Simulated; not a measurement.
# Simulated STM of W(110)-(2x1)-F, longbridge site, part 2 of 3

Aim: Tersoff-Hamann images and vacuum spectra of W(110)-(2x1)-F, longbridge site.

Plane-wave DFT, PBE-D3(BJ), built-in PAW (the session's first sound run).

So far. Step 2 (Relaxing the slab): The work function of the upper face is 5.00 eV.

### 3. Band densities for the images

This step: plane-wave DFT, PBE-D3(BJ), built-in PAW; Tersoff-Hamann images.

In the Tersoff-Hamann model the current follows the density of the states between the Fermi level and the bias, at the tip's place. That density is a faint tail, so the mesh is dense, empty bands are added and converged tightly, and narrow windows give the spectrum.

File input.yaml:

```yaml
crystal:
  lattice:
    - [5.4732805519, 0.0, 0.0]
    - [0.9122134253, 2.5801291957, 0.0]
    - [0.0, 0.0, 25.2818348288]
  atoms:
    - { symbol: W, position: [0.0, 0.0, 0.336209775] }
    - { symbol: W, position: [0.5, 0.0, 0.336209775] }
    - { symbol: W, position: [0.25, 0.5, 0.4245917079] }
    - { symbol: W, position: [0.75, 0.5, 0.4245917079] }
    - { symbol: W, position: [0.0, 0.0, 0.5140177938] }
    - { symbol: W, position: [0.5, 0.0, 0.5126635339] }
    - { symbol: W, position: [0.2630543227, 0.5210078985, 0.6002001035] }
    - { symbol: W, position: [0.7369456773, 0.4789921015, 0.6002001035] }
    - { symbol: F, position: [0.0, 0.0, 0.6616640358] }
kpoints:
  mp_grid: { grid: [12, 24, 1] }
hamiltonian:
  xc: pbe
  dispersion: d3bj
scf:
  occupations: { method: fermi_dirac, width: 0.05 }
  convergence: { dr2_threshold: 1.0e-09 }
  n_extra_bands: 20
efield:
  axis: 3
  dipole_correction: true
  ramp_position: 0.97
  ramp_width: 0.06
output:
  band_densities:
    - { e_range: [-0.2, 0] }
    - { e_range: [-0.7, 0] }
    - { e_range: [-1.5, 0] }
    - { e_range: [0, 0.2] }
    - { e_range: [0, 0.7] }
    - { e_range: [0, 1.5] }
    - { e_range: [-2.0, -1.8] }
    - { e_range: [-1.8, -1.6] }
    - { e_range: [-1.6, -1.4] }
    - { e_range: [-1.4, -1.2] }
    - { e_range: [-1.2, -1.0] }
    - { e_range: [-1.0, -0.8] }
    - { e_range: [-0.8, -0.6] }
    - { e_range: [-0.6, -0.4] }
    - { e_range: [-0.4, -0.2] }
    - { e_range: [0.2, 0.4] }
    - { e_range: [0.4, 0.6] }
    - { e_range: [0.6, 0.8] }
    - { e_range: [0.8, 1.0] }
    - { e_range: [1.0, 1.2] }
    - { e_range: [1.2, 1.4] }
    - { e_range: [1.4, 1.6] }
    - { e_range: [1.6, 1.8] }
    - { e_range: [1.8, 2.0] }
  band_residual_tolerance: 0.0001
  dos: { projected: true, e_range: [-5, 4] }
  write_potential: true
  write_density: true
  volumetric_format: npy
basis:
  ecutwfc: "600 eV"
```

Launch:

```sh
> dft run input.yaml --threads 4 --pin off --max-ram 6144MiB --backend cpu --events-out ev --progress --plain --runs-dir out
```

Numbers of over 12 decimals in the logs are rounded to 6 here.

Output:

```text
[...]
Crystal: 9 atoms, lattice volume = 357.024 Å³
Basis set: ecut = 600 eV, 11985 PW (Γ)
Bands: 80, of which v1, the nominal top of the filled ones, is band 60 counted from 1 (59 counted from 0)
Symmetry: 2 space group operations
[...]
k-points: 146 of 288
[...]
SCF iter   1: F=—  HF=-83885.836570 eV  |F-HF|=—  |Δ(HF+E_count)|=         —  Δρ=7.73e-3  dr2=2.25e0  ethr=1.77e-3  p=-0.023 e·Å  D=-1.14e-2 V/Å  ΔV_dip=0.29 eV  dr2_dipole=9.58e-2  V_vac-E_F(+/−)=5.26/4.97 eV  ⟨swp⟩=8.5  Hψ=55266  notcnv=0  defer=470
[...]
SCF iter  10: F=-83885.741635 eV  HF=-83885.741635 eV  |F-HF|=4.22e-10  |Δ(HF+E_count)|=   4.31e-9  Δρ=3.69e-7  dr2=8.62e-10  ethr=1.00e-12  p=-0.006 e·Å  D=-3.12e-3 V/Å  ΔV_dip=0.08 eV  dr2_dipole=4.07e-12  V_vac-E_F(+/−)=5.00/4.92 eV  ⟨swp⟩=19.1  Hψ=54035  notcnv=0
SCF 1 converged in 10 iterations: F = -83885.741635 eV  dr2 = 8.62e-10
[...]
SCF converged after 10 iterations
Free energy (F): -83885.741635 eV
[...]
Internal energy: -83885.690876 eV  (E = F + TS)
E sigma→0 (E₀):  -83885.716256 eV
Entropy (-TS):   -0.050759 eV (-5.640 meV/atom)
Fermi energy:    5.217187 eV
Dipole field:    D = -0.003124 V/Å  (p = -0.006164 e·Å, saw-weighted, corrected)
Work function:   Φ+ = 5.0025 eV   Φ− = 4.9235 eV
[...]
--- Band table (eV; the first three rows and the last of 146) ---
  k-point 0: bands = [... 56 lower, 3.9573, 4.4457, 4.9998, 5.7707, 5.9696, 6.0240, 6.6478, 6.9139, ... 16 higher]
  k-point 1: bands = [... 56 lower, 3.9377, 4.4862, 4.9242, 5.5961, 5.8165, 6.0885, 6.5122, 6.7136, ... 16 higher]
  k-point 2: bands = [... 56 lower, 4.0361, 4.4766, 4.8312, 5.2143, 5.4026, 6.1302, 6.2740, 6.4446, ... 16 higher]
  k-point 145: bands = [... 56 lower, 4.3455, 4.3814, 4.8905, 4.9061, 5.2262, 5.5597, 5.7227, 6.3717, ... 16 higher]
--- Band densities, each state counted as filled ---
  window                                       electrons  max residual (eV)  cut levels
  e_range: [-0.2, 0]                            1.083333             6.3e-6           0
  e_range: [-0.7, 0]                            3.895833             6.3e-6           0
  e_range: [-1.5, 0]                            8.381944             6.3e-6           0
  e_range: [0, 0.2]                             1.298611             4.8e-5           0
  e_range: [0, 0.7]                             5.097222             4.9e-5           0
  e_range: [0, 1.5]                            12.173611             4.9e-5           0
  e_range: [-2, -1.8]                           1.826389             3.4e-6           0
  e_range: [-1.8, -1.6]                         1.930556             3.2e-6           0
  e_range: [-1.6, -1.4]                         2.055556             3.1e-6           0
  e_range: [-1.4, -1.2]                         1.381944             3.4e-6           0
  e_range: [-1.2, -1]                           0.791667             3.1e-6           0
  e_range: [-1, -0.8]                           0.979167             3.3e-6           0
  e_range: [-0.8, -0.6]                         0.937500             3.3e-6           0
  e_range: [-0.6, -0.4]                         1.027778             3.4e-6           0
  e_range: [-0.4, -0.2]                         1.298611             3.4e-6           0
  e_range: [0.2, 0.4]                           1.375000             4.9e-5           0
  e_range: [0.4, 0.6]                           1.604167             4.7e-5           0
  e_range: [0.6, 0.8]                           1.479167             3.5e-5           0
  e_range: [0.8, 1]                             1.423611             3.5e-5           0
  e_range: [1, 1.2]                             1.951389             3.4e-5           0
  e_range: [1.2, 1.4]                           2.006944             3.5e-5           0
  e_range: [1.4, 1.6]                           1.923611             3.5e-5           0
  e_range: [1.6, 1.8]                           1.888889             3.5e-5           0
  e_range: [1.8, 2]                             2.062500             3.3e-5           0
```

Wall time 1.8 min (4 threads of Intel Xeon 6975P-C (Granite Rapids), shared host); peak memory 4.5 GiB.

Reading the cycles: dr2 is the Hartree energy of the density residual (eV), the measure of convergence; HF is the Harris–Foulkes estimate of the energy, which meets the free energy F at convergence.

Numbers from this step:

```yaml
energy_at_zero_smearing: -83885.7163 eV
work_function_lower_face: 4.923 eV
dipole_along_the_normal: -0.006164 e·Å
decay_constant_at_minus_0p2_v: 1.301 Å⁻¹
decay_constant_at_minus_0p7_v: 1.275 Å⁻¹
decay_constant_at_minus_1p5_v: 1.299 Å⁻¹
decay_constant_at_plus_0p2_v: 1.288 Å⁻¹
decay_constant_at_plus_0p7_v: 1.204 Å⁻¹
decay_constant_at_plus_1p5_v: 1.112 Å⁻¹
step_between_the_vacuum_levels: 0.07898 eV
```

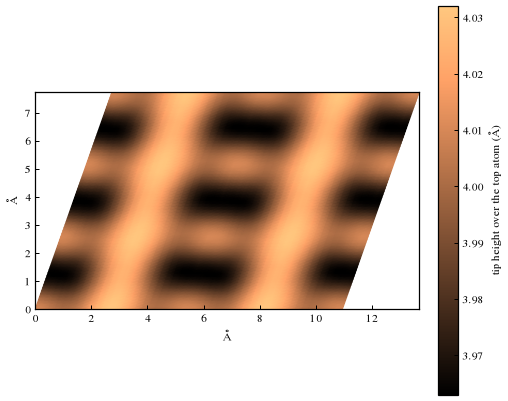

Tip height over the top atom over a1 and a2. Constant current at the density 7.492e-07 e/Å^3, sample bias +0.7 V. The cell is repeated, with its origin at the lower left corner.

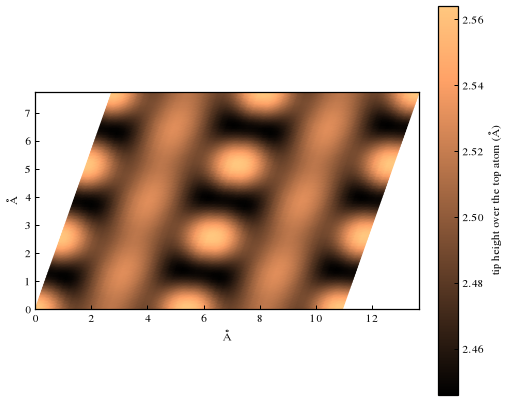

Tip height over the top atom over a1 and a2. Constant current at the density 1.035e-04 e/Å^3, sample bias +1.5 V. The cell is repeated, with its origin at the lower left corner.

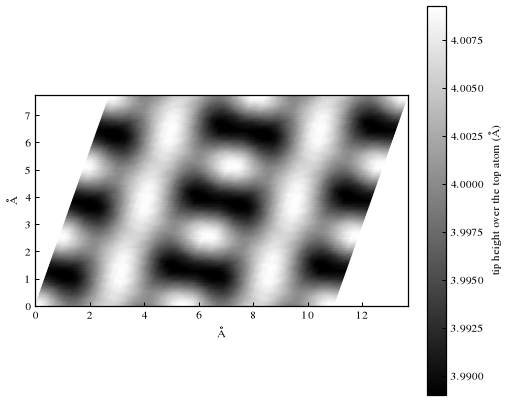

Tip height over the top atom over a1 and a2. Constant current at the density 3.610e-06 e/Å^3, sample bias +1.5 V. The cell is repeated, with its origin at the lower left corner.

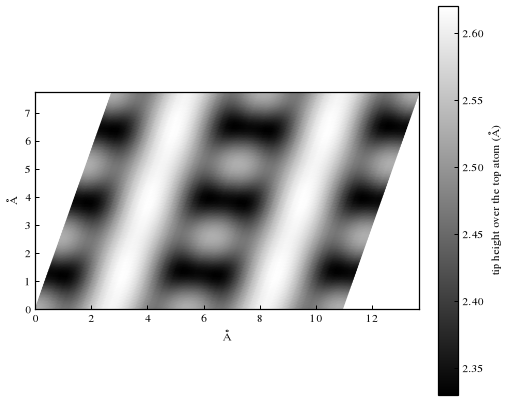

Tip height over the top atom over a1 and a2. Constant current at the density 3.023e-05 e/Å^3, sample bias -1.5 V. The cell is repeated, with its origin at the lower left corner.

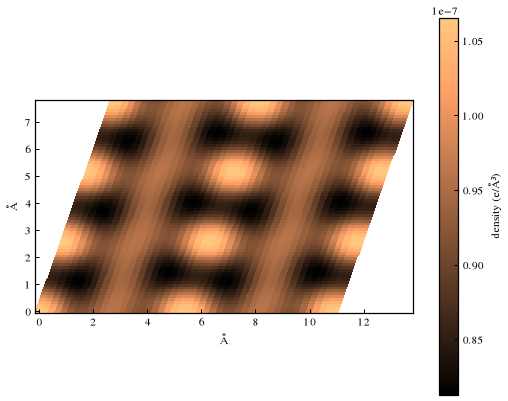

Density over a1 and a2. Constant height 4 Å over the top atom, sample bias -0.2 V. The cell is repeated, with its origin at the lower left corner.

The local density of states 4 A over the top atom by energy, zero at the Fermi level; values in e/(Å³ eV):

```csv
energy (eV),mean over the cell,over F (atom 9),over W (atom 7)
-1.90,1.5e-7,7.5e-8,1.4e-7
-1.70,1.7e-7,1.0e-7,1.7e-7
-1.50,1.8e-7,1.1e-7,1.7e-7
-1.30,2.5e-7,1.6e-7,2.4e-7
-1.10,1.7e-7,1.1e-7,1.6e-7
-0.90,2.6e-7,2.0e-7,2.5e-7
-0.70,2.7e-7,2.4e-7,2.6e-7
-0.50,4.9e-7,4.1e-7,4.6e-7
-0.30,9.8e-7,8.0e-7,9.3e-7
-0.10,4.6e-7,5.3e-7,4.1e-7
0.10,5.3e-7,6.3e-7,4.8e-7
0.30,1.1e-6,1.1e-6,1.1e-6
0.50,1.3e-6,1.4e-6,1.3e-6
0.70,1.3e-6,1.1e-6,1.2e-6
0.90,2.7e-6,2.6e-6,2.7e-6
1.10,4.2e-6,4.3e-6,4.1e-6
1.30,4.6e-6,4.7e-6,4.6e-6
1.50,4.6e-6,5.1e-6,4.6e-6
1.70,7.9e-6,8.5e-6,7.8e-6
1.90,1.0e-5,1.1e-5,1.0e-5
```

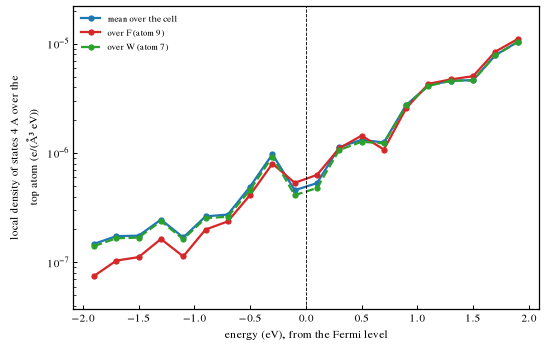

Local density of states 4 A over the top atom, plotted against energy.

States from -1.5 to 0 eV. Planar mean of the window's density against height over the top atom:

```csv
height over the top atom (Å),planar mean of the window's density (e/Å³)
1.50,4.3e-4
1.75,2.2e-4
2.00,1.1e-4
2.25,5.9e-5
2.50,3.0e-5
2.75,1.6e-5
3.00,8.0e-6
3.25,4.2e-6
3.50,2.2e-6
3.75,1.1e-6
4.00,5.9e-7
4.25,3.1e-7
4.50,1.6e-7
4.75,8.5e-8
5.00,4.5e-8
5.25,2.4e-8
5.50,1.3e-8
5.75,6.7e-9
6.00,3.5e-9
6.25,1.9e-9
6.50,9.9e-10
6.75,5.2e-10
7.00,2.8e-10
```

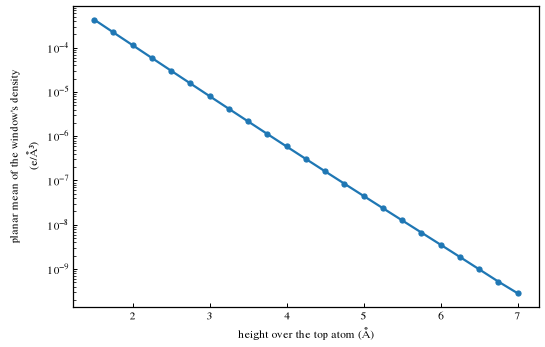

Planar mean of the window's density, plotted against height over the top atom.

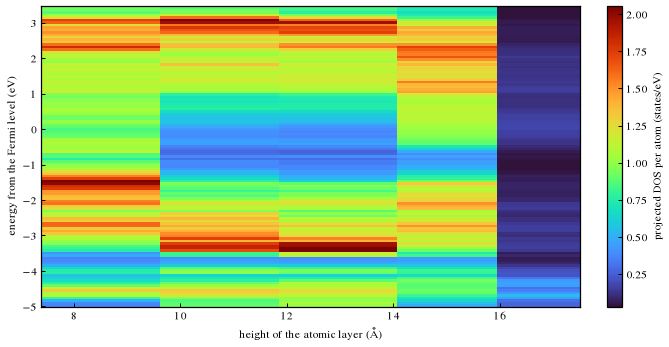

Projected DOS per atom over height of the atomic layer and energy from the Fermi level. Layers: W2 W2 W2 W2 F from below.

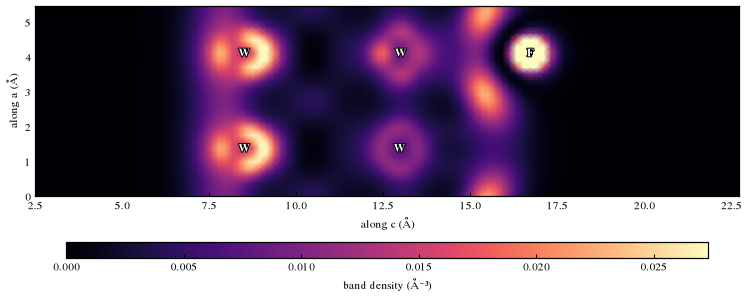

Band density in the ca plane at fractional y = 0.000, with atoms of W and F within 0.2 Å of it. The map starts off the cell's origin, so that atoms lie inside it. The far vacuum is left out of the map.

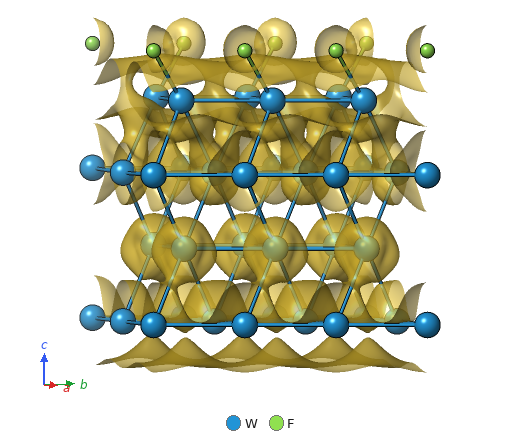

Surface of band density = 0.0063 Å⁻³, which holds about 70 % of the integral of its size. 1×3×1 cells are drawn. Bonds to atoms that aren't drawn are left out.

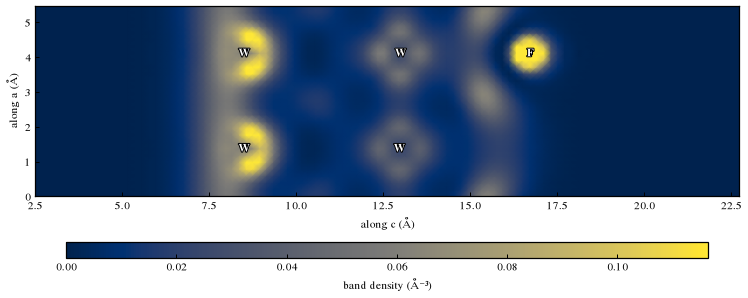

Band density in the ca plane at fractional y = 0.000, with atoms of W and F within 0.2 Å of it. The map starts off the cell's origin, so that atoms lie inside it. The far vacuum is left out of the map.

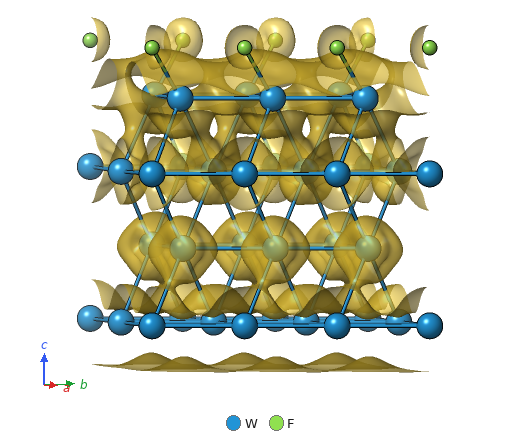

Surface of band density = 0.023 Å⁻³, which holds about 70 % of the integral of its size. 1×3×1 cells are drawn. Bonds to atoms that aren't drawn are left out.

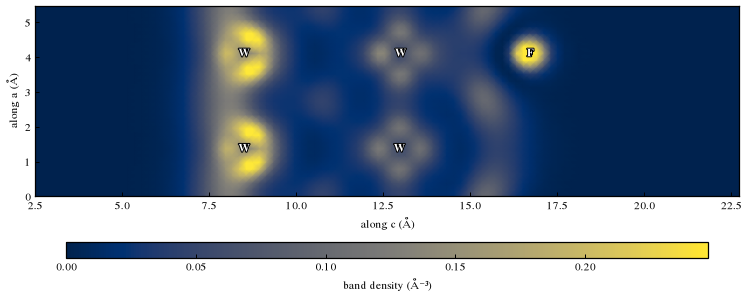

Band density in the ca plane at fractional y = 0.000, with atoms of W and F within 0.2 Å of it. The map starts off the cell's origin, so that atoms lie inside it. The far vacuum is left out of the map.

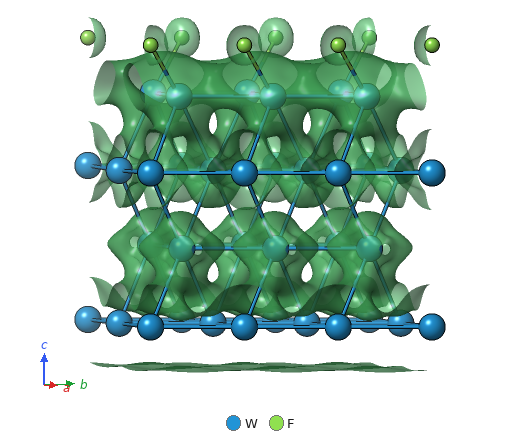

Surface of band density = 0.049 Å⁻³, which holds about 70 % of the integral of its size. 1×3×1 cells are drawn. Bonds to atoms that aren't drawn are left out.

By hand: a state at energy E under a flat barrier decays with κ = 0.512 √(barrier in eV) Å⁻¹. For the window at +0.2 V the mean barrier is 5.00 − (+0.10) = 4.90 eV, so κ = 1.13 Å⁻¹ for states at the zone centre; the fit gives 1.29 Å⁻¹. It is larger, as for states with momentum along the surface, which decay faster.

Over the biases and setpoints the corrugation runs from 0.021 to 0.38 Å.

[end of part 2 of 3]

[Logs are printed without paths, hosts, clocks, repeated set-up lines and the standing remarks that a program may print on its own settings, such as how far it seeks lower states.]

[Hosts, paths, dates, database ids (printed as entryN), source tags and the programs' standing remarks are cut or masked in the printed files.]
